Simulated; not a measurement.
Run report: SiH2SClF3, geometry relaxation (part 1 of 2)

System: SiH2SClF3.
Method: RKS PBE-D4/def2-SVP.

The input holds or restrains some coordinates. It belongs to a series of runs on one base structure; here: pulled along the bonds that form and break, towards end A. Figures and captions count atoms from 1; the log counts them from 0 in places.

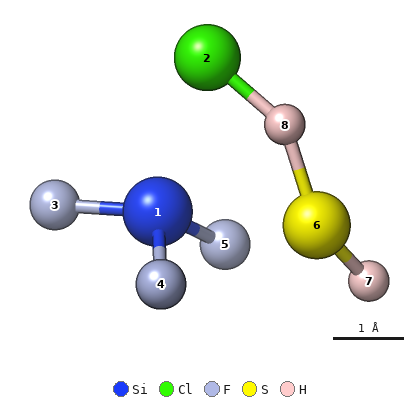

Fig. 1: The input geometry (ball-and-stick view, seen at a tilt; atoms are numbered from 1 in the order of the input).

## Key numbers

```csv
quantity,value
outcome,converged under the restraints of the input
total energy,−39387.2862 eV
mean-field energy,−39387.0511 eV
"largest force (length of the vector) at the end, held atoms and coordinates included",0.943 eV/Å
hardware,"2 threads of Arm Neoverse V1, 24 GiB of memory available, shared host"
wall time,21 s (CPU time 40 s)
peak memory,0.15 GiB
```

## Input file
```yaml
crystal:
  periodic: [false, false, false]
  atoms:
    - { symbol: Si, position_ang: [0.0, 0.0, 0.0] }
    - { symbol: Cl, position_ang: [0.0, 0.0, 2.48] }
    - { symbol: F, position_ang: [1.4994, 0.0, -0.5295] }
    - { symbol: F, position_ang: [-0.7489, 1.2974, -0.5295] }
    - { symbol: F, position_ang: [-0.7489, -1.2974, -0.5295] }
    - { symbol: S, position_ang: [-2.3345, 0.0, 0.7757] }
    - { symbol: H, position_ang: [-3.0901, -0.8728, -0.0163] }
    - { symbol: H, position_ang: [-1.414, 0.0, 2.0048] }
basis:
  gaussian: { orbitals: def2-SVP }
hamiltonian:
  xc: pbe
  dispersion: d4
relax:
  f_tol: 0.15
  max_steps: 25
  restrain:
    - { distance: [0, 5], at: 3.36, k: 30.0 }
    - { distance: [7, 1], at: 2.57, k: 30.0 }
    - { distance: [0, 1], at: 2.13, k: 30.0 }
    - { distance: [7, 5], at: 1.4, k: 30.0 }
output:
  orbitals: {}
```

Command:
```bash
dft run input.yaml --threads 2 --pin off --max-ram 3072MiB --backend cpu --events-out ev --progress --plain --runs-dir out
```

## The program's output
```
The last accepted step is kept in [file] (removed where the run ends without a failure and the disk answers)
Engine: dft, aarch64-unknown-linux-gnu
Functional definition: PBE
  parameter kappa = 0.804
  parameter beta = 0.06672455060314922
  exchange = pbe_x(kappa = kappa, mu = beta*pi^2/3)
  correlation = pbe_c(beta = beta)
1156 factors; their error is unknown
mean field evaluation 1: about -39378.2974 eV, gradient 5.4e1 eV
mean field evaluation 2: about -39348.0194 eV, gradient 1.3e2 eV
mean field evaluation 4: about -39383.2863 eV, gradient 6.3e0 eV
mean field evaluation 8: about -39383.3970 eV, gradient 2.3e-1 eV
mean field evaluation 16: about -39383.3114 eV, gradient 2.2e-4 eV
mean field -39383.31141657 eV, -1447.3099995918 hartree, gradient 2.6e-5 eV, S^2 0.000000; 0 other end points of the search recorded, 0 dependent functions left out
the calculation of the forces begins
reference -39383.31144637 eV, -1447.3100006867 hartree; 38, 38 occupied and 68, 68 virtual orbitals, 1156 factors
relax step   1: F+E_penalty+E_count = -39383.55328478 eV  Δ(F+E_penalty+E_count) = +0.000e0 eV  max|allowed force component| = 3.272e0 eV/Å  E_restraint = 31.70373280 eV  max|allowed force component, restraints' pulls added| = 3.440e1 eV/Å  Δτ_max = 0.0000 Å  (27 SCF iters, accepted)
  distance Si 0 - S 5 = 2.4600 Å
  distance H 7 - Cl 1 = 1.4917 Å
  distance Si 0 - Cl 1 = 2.4800 Å
  distance H 7 - S 5 = 1.5356 Å
these checks for a lower state are left out or cut short: starts, cluster_reference, orbital_swaps, neighbouring_geometries, increment
1156 factors; their error is unknown
mean field -39384.29855864 eV, -1447.3462763936 hartree, gradient 8.5e-5 eV, S^2 0.000000; 0 other end points of the search recorded, 0 dependent functions left out
the calculation of the forces begins
reference -39384.29858895 eV, -1447.3462775074 hartree; 38, 38 occupied and 68, 68 virtual orbitals, 1156 factors
relax step   2: F+E_penalty+E_count = -39384.54007488 eV  Δ(F+E_penalty+E_count) = -9.868e-1 eV  max|allowed force component| = 3.968e0 eV/Å  E_restraint = 15.77096946 eV  max|allowed force component, restraints' pulls added| = 2.361e1 eV/Å  Δτ_max = 0.1999 Å  (30 SCF iters, accepted)
  distance Si 0 - S 5 = 2.7246 Å
  distance H 7 - Cl 1 = 1.8193 Å
  distance Si 0 - Cl 1 = 2.4141 Å
  distance H 7 - S 5 = 1.4579 Å
these checks for a lower state are left out or cut short: starts, cluster_reference, orbital_swaps, neighbouring_geometries, increment
1156 factors; their error is unknown
mean field -39385.12117978 eV, -1447.3765071628 hartree, gradient 6.0e-5 eV, S^2 0.000000; 0 other end points of the search recorded, 0 dependent functions left out
the calculation of the forces begins
reference -39385.12121026 eV, -1447.3765082829 hartree; 38, 38 occupied and 68, 68 virtual orbitals, 1156 factors
relax step   3: F+E_penalty+E_count = -39385.36592568 eV  Δ(F+E_penalty+E_count) = -8.259e-1 eV  max|allowed force component| = 5.430e0 eV/Å  E_restraint = 5.07830987 eV  max|allowed force component, restraints' pulls added| = 1.321e1 eV/Å  Δτ_max = 0.1947 Å  (30 SCF iters, accepted)
  distance Si 0 - S 5 = 2.9801 Å
  distance H 7 - Cl 1 = 2.1638 Å
  distance Si 0 - Cl 1 = 2.3006 Å
  distance H 7 - S 5 = 1.3890 Å
these checks for a lower state are left out or cut short: starts, cluster_reference, orbital_swaps, neighbouring_geometries, increment
1156 factors; their error is unknown
mean field evaluation 32: about -39386.1219 eV, gradient 3.0e-1 eV
mean field -39386.04041008 eV, -1447.4102882535 hartree, gradient 5.7e-5 eV, S^2 0.000000; 0 other end points of the search recorded, 0 dependent functions left out
the calculation of the forces begins
reference -39386.04044042 eV, -1447.4102893683 hartree; 38, 38 occupied and 68, 68 virtual orbitals, 1156 factors
relax step   4: F+E_penalty+E_count = -39386.27983450 eV  Δ(F+E_penalty+E_count) = -9.139e-1 eV  max|allowed force component| = 4.622e0 eV/Å  E_restraint = 0.67604701 eV  max|allowed force component, restraints' pulls added| = 6.201e0 eV/Å  Δτ_max = 0.1914 Å  (31 SCF iters, accepted)
  distance Si 0 - S 5 = 3.2089 Å
  distance H 7 - Cl 1 = 2.4285 Å
  distance Si 0 - Cl 1 = 2.1736 Å
  distance H 7 - S 5 = 1.3817 Å
these checks for a lower state are left out or cut short: starts, cluster_reference, orbital_swaps, neighbouring_geometries, increment
1156 factors; their error is unknown
mean field -39386.86096425 eV, -1447.4404430629 hartree, gradient 1.1e-5 eV, S^2 0.000000; 0 other end points of the search recorded, 0 dependent functions left out
the calculation of the forces begins
reference -39386.86099405 eV, -1447.4404441583 hartree; 38, 38 occupied and 68, 68 virtual orbitals, 1156 factors
relax step   5: F+E_penalty+E_count = -39387.09645506 eV  Δ(F+E_penalty+E_count) = -8.166e-1 eV  max|allowed force component| = 1.847e0 eV/Å  E_restraint = 0.02906097 eV  max|allowed force component, restraints' pulls added| = 2.356e0 eV/Å  Δτ_max = 0.1942 Å  (29 SCF iters, accepted)
  distance Si 0 - S 5 = 3.3720 Å
  distance H 7 - Cl 1 = 2.5748 Å
  distance Si 0 - Cl 1 = 2.0886 Å
  distance H 7 - S 5 = 1.4075 Å
these checks for a lower state are left out or cut short: starts, cluster_reference, orbital_swaps, neighbouring_geometries, increment
1156 factors; their error is unknown
mean field -39387.00930840 eV, -1447.4458946100 hartree, gradient 5.0e-5 eV, S^2 0.000000; 0 other end points of the search recorded, 0 dependent functions left out
the calculation of the forces begins
reference -39387.00933776 eV, -1447.4458956890 hartree; 38, 38 occupied and 68, 68 virtual orbitals, 1156 factors
relax step   6: F+E_penalty+E_count = -39387.24565926 eV  Δ(F+E_penalty+E_count) = -1.492e-1 eV  max|allowed force component| = 1.039e0 eV/Å  E_restraint = 0.01989046 eV  max|allowed force component, restraints' pulls added| = 4.487e-1 eV/Å  Δτ_max = 0.1999 Å  (30 SCF iters, accepted)
  distance Si 0 - S 5 = 3.3682 Å
  distance H 7 - Cl 1 = 2.5730 Å
  distance Si 0 - Cl 1 = 2.0985 Å
  distance H 7 - S 5 = 1.3840 Å
these checks for a lower state are left out or cut short: starts, cluster_reference, orbital_swaps, neighbouring_geometries, increment
1156 factors; their error is unknown
mean field -39387.03126570 eV, -1447.4467015258 hartree, gradient 6.4e-5 eV, S^2 0.000000; 0 other end points of the search recorded, 0 dependent functions left out
the calculation of the forces begins
reference -39387.03129514 eV, -1447.4467026077 hartree; 38, 38 occupied and 68, 68 virtual orbitals, 1156 factors
relax step   7: F+E_penalty+E_count = -39387.26768812 eV  Δ(F+E_penalty+E_count) = -2.203e-2 eV  max|allowed force component| = 9.946e-1 eV/Å  E_restraint = 0.02145326 eV  max|allowed force component, restraints' pulls added| = 3.093e-1 eV/Å  Δτ_max = 0.1050 Å  (25 SCF iters, accepted)
  distance Si 0 - S 5 = 3.3663 Å
  distance H 7 - Cl 1 = 2.5707 Å
  distance Si 0 - Cl 1 = 2.0979 Å
  distance H 7 - S 5 = 1.3810 Å
these checks for a lower state are left out or cut short: starts, cluster_reference, orbital_swaps, neighbouring_geometries, increment
1156 factors; their error is unknown
mean field -39387.03539619 eV, -1447.4468533185 hartree, gradient 2.0e-5 eV, S^2 0.000000; 0 other end points of the search recorded, 0 dependent functions left out
the calculation of the forces begins
reference -39387.03542601 eV, -1447.4468544145 hartree; 38, 38 occupied and 68, 68 virtual orbitals, 1156 factors
relax step   8: F+E_penalty+E_count = -39387.27071194 eV  Δ(F+E_penalty+E_count) = -3.024e-3 eV  max|allowed force component| = 9.772e-1 eV/Å  E_restraint = 0.01467640 eV  max|allowed force component, restraints' pulls added| = 6.585e-1 eV/Å  Δτ_max = 0.1964 Å  (27 SCF iters, accepted)
  distance Si 0 - S 5 = 3.3624 Å
  distance H 7 - Cl 1 = 2.5760 Å
  distance Si 0 - Cl 1 = 2.0996 Å
  distance H 7 - S 5 = 1.3966 Å
these checks for a lower state are left out or cut short: starts, cluster_reference, orbital_swaps, neighbouring_geometries, increment
1156 factors; their error is unknown
mean field evaluation 64: about -39387.0510 eV, gradient 6.1e-2 eV
mean field -39387.05102060 eV, -1447.4474275049 hartree, gradient 4.9e-5 eV, S^2 0.000000; 0 other end points of the search recorded, 0 dependent functions left out
the calculation of the forces begins
reference -39387.05105056 eV, -1447.4474286060 hartree; 38, 38 occupied and 68, 68 virtual orbitals, 1156 factors
relax step   9: F+E_penalty+E_count = -39387.28613937 eV  Δ(F+E_penalty+E_count) = -1.543e-2 eV  max|allowed force component| = 9.401e-1 eV/Å  E_restraint = 0.01932098 eV  max|allowed force component, restraints' pulls added| = 1.038e-1 eV/Å  Δτ_max = 0.0654 Å  (25 SCF iters, accepted)
```

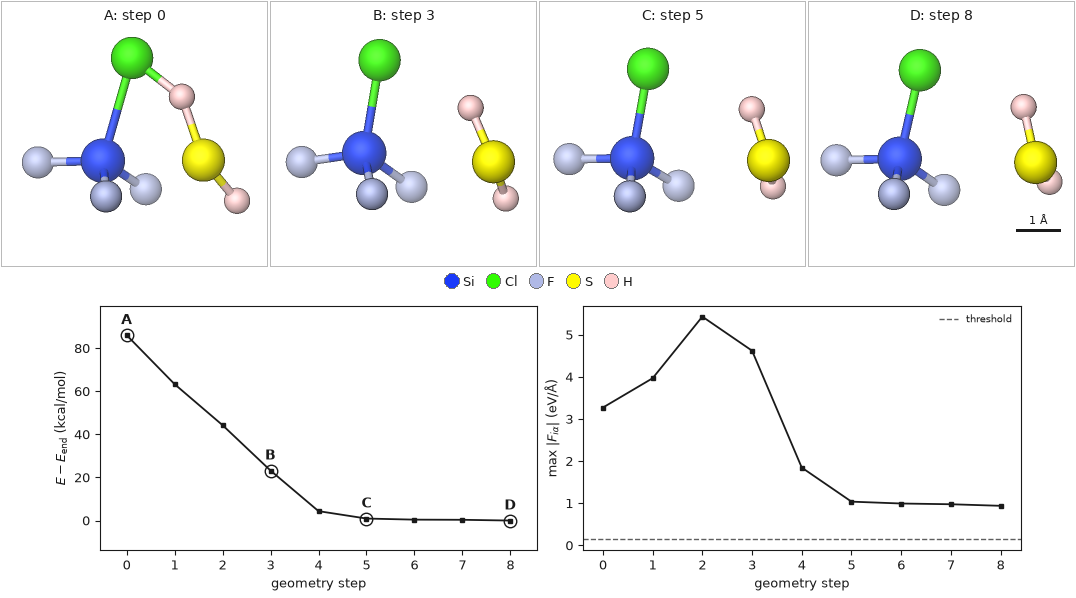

Fig. 2: Frames of the restrained relaxation (ball-and-stick view, seen at a tilt) above the curves, on which the letters mark them (the first geometry is step 0 here and step 1 in the log).

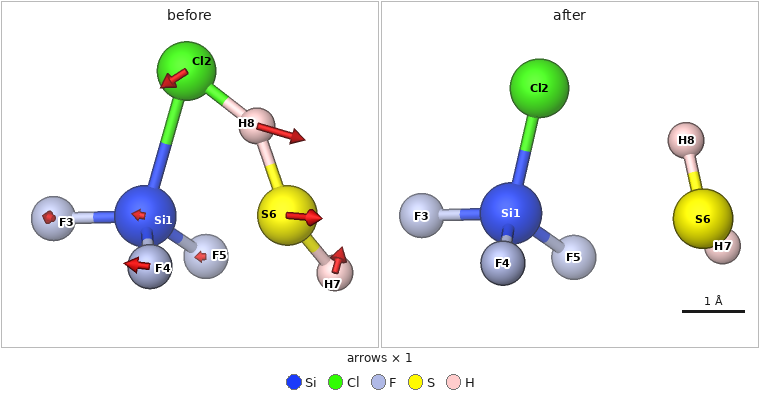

Fig. 3: Before (left) and after (right) the restrained relaxation, at one scale (ball-and-stick view, seen at a tilt). The red arrows give the displacements, at true length. Over 8 geometry steps the energy falls by 86.1 kcal/mol. Largest force component: 3.3 eV/Å at the start, 0.94 eV/Å at the end. The largest move after the best rigid fit is that of H8, 0.83 Å. Largest moves by element: H 0.83 Å, S 0.71 Å, Cl 0.54 Å, F 0.44 Å, Si 0.24 Å. Among the contacts that change: Cl2–H8 1.492 → 2.573 Å, Si1–Cl2 2.480 → 2.098 Å, S6–H8 1.536 → 1.384 Å, S6–H7 1.400 → 1.364 Å. Bonds break: Cl2–H8 (1.49 → 2.57 Å). Among the angles that change: H7–S6–H8 140.9° → 91.4°, Cl2–Si1–F4 109.5° → 113.0°, Cl2–Si1–F3 109.5° → 106.0°. (Atoms are counted from 1 in the order of the input.)
